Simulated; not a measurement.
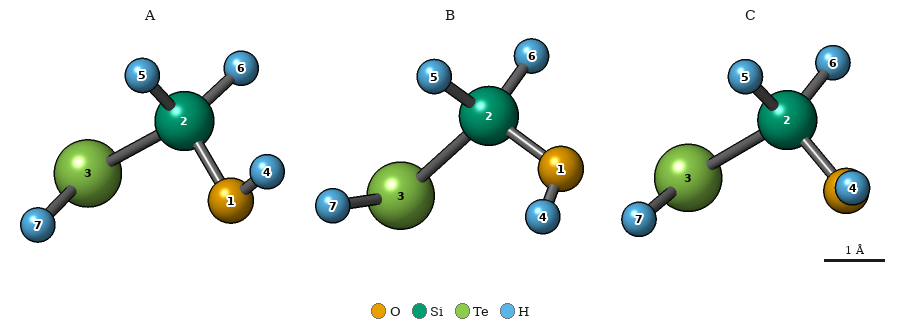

3 geometries from one relaxation of SiH4TeO (coarse preliminary run), in shuffled order. A ball-and-stick model, seen at a tilt.

The start comes from a force field.

Computed with an electronic-structure code, RKS PBE-D4/def2-SVP. (force threshold 0.03 eV/Å; at most 200 steps)

> Put them in the order of the run, from the start to the converged end.

A, C, B. They are steps 0, 8, 15, at +6.03 kcal/mol, +1.74 kcal/mol relative to the last. The atom that moves furthest after the best rigid fit is H4 (0.87 Å). By element the largest moves are H 0.87 Å, O 0.74 Å, Te 0.44 Å, Si 0.12 Å. Among the contacts that change: Si2–Te3 2.457 → 2.532 Å, Te3–H7 1.737 → 1.681 Å, O1–H4 1.014 → 0.974 Å, O1–Si2 1.706 → 1.679 Å. Bond angles that change, for instance: Si2–O1–H4 99.3° → 114.8°, O1–Si2–Te3 107.0° → 114.3°, O1–Si2–H6 111.8° → 105.0°. Among other motions, groups turn about O1–Si2 by about 130°, Si2–Te3 by about 35°. The energy falls by 6.03 kcal/mol in 14 accepted moves (15 points after the start). The largest force component goes from 1.6 to 0.008 eV/Å. The line search rejected the trial step at point 4 of the run, counted from 0.

Time and hardware: the run behind this (7 atoms in its input) took 21 s of wall time on 2 threads of Arm Neoverse V1. The command was `dft run in.yaml --threads 2 --pin off --events-out ev --progress --plain --max-ram 4352MiB`. The host was shared, so the time is rough. The program was a development build.
